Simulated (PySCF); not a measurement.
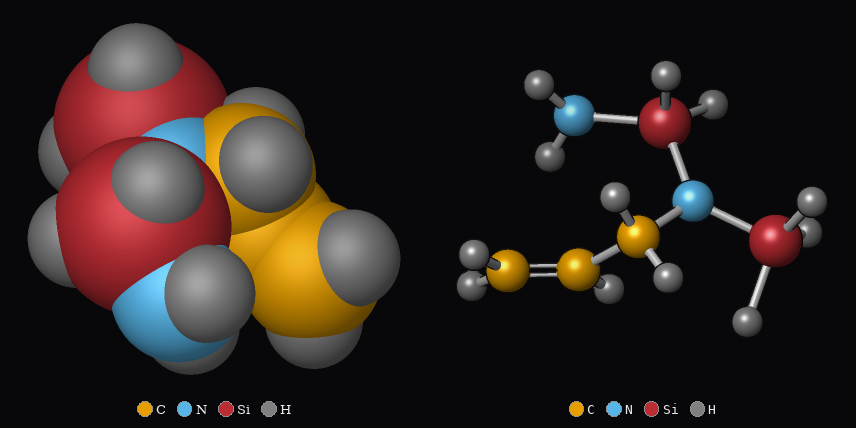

Both panels show the same species.

Geometry: a frame of a GFN2-xTB molecular-dynamics simulation, not a minimum.

Describe the molecule.

The molecule is C₃H₁₂N₂Si₂. As SMILES it reads `C=CCN([SiH3])[SiH2]N`. It has no ring. Among its groups: alkene, Si–H bond, Si–N bond. Coordination, clear cases only: 2 C trigonal planar; 1 C tetrahedral; 1 N trigonal planar; 1 Si tetrahedral.

The PBE0/pcSseg-1 NMR shielding run behind this (19 atoms in its input) took 69 s on one thread (processor not recorded).
